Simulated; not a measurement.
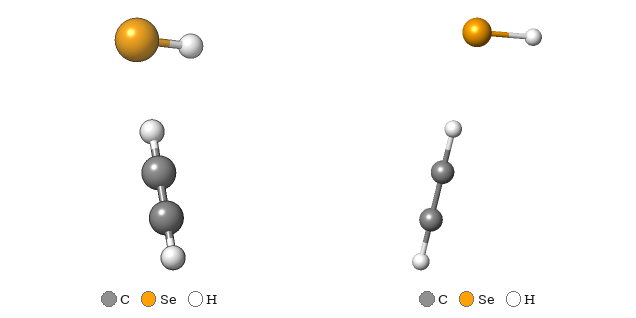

The picture comes from a calculation with the program.

Both panels show the same species.

The species has charge −1 and is a spin singlet.

Identify the structure.

Formula C₂H₃Se⁻. Judged by distances it falls into 2 fragments: C2H2, HSe. All atoms lie on one plane. Coordination: 2 C linear.

The run behind this (6 atoms in its input) took 26 s of wall time on 2 threads of AMD EPYC 9B14. The host was shared with other jobs. The program was a development build.
